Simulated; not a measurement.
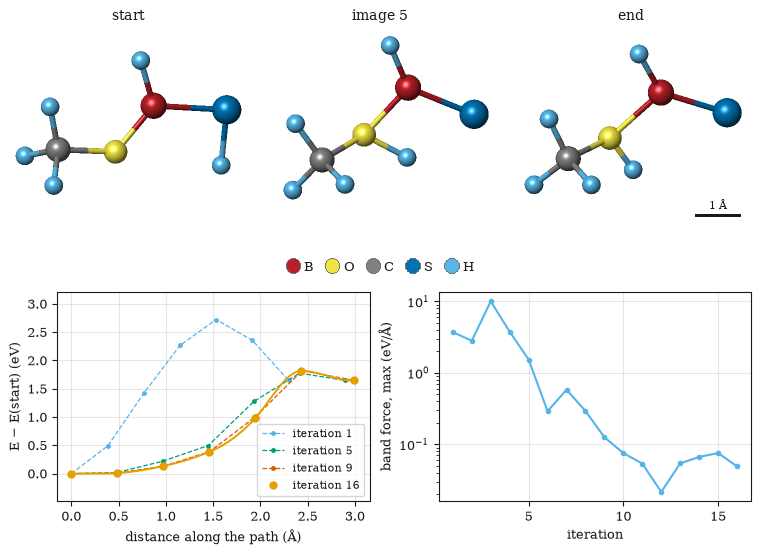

A search for the minimum-energy path of CH₅BOS by the nudged elastic band. Images are numbered from 0 (start) to 6 (end). The plot follows the band through its iterations. Style: ball-and-stick. Shown at a tilt.

Method: RKS PBE0-D4/def2-SVP. Run with 5 movable images; climbing image.

### How did the profile develop, and is the result final?

The run is converged, with reservations. The band converged in 16 iterations. The largest component of the band force went from 3.7 to 0.049 eV/Å. The climbing image converged on the top of the path. The largest force component is 0.45 eV/Å at the start and 0.50 eV/Å at the end; unless such forces sit on atoms held in place, that end is no minimum, and the barrier measured from it can be far off. The first iteration put the highest image at 2.72 eV. Forward barrier 1.82 eV, backward barrier 0.17 eV, with image 5 at the top; the reaction energy is +1.65 eV.

The run took 99 s on 4 threads of Arm Neoverse V1, on a shared host.
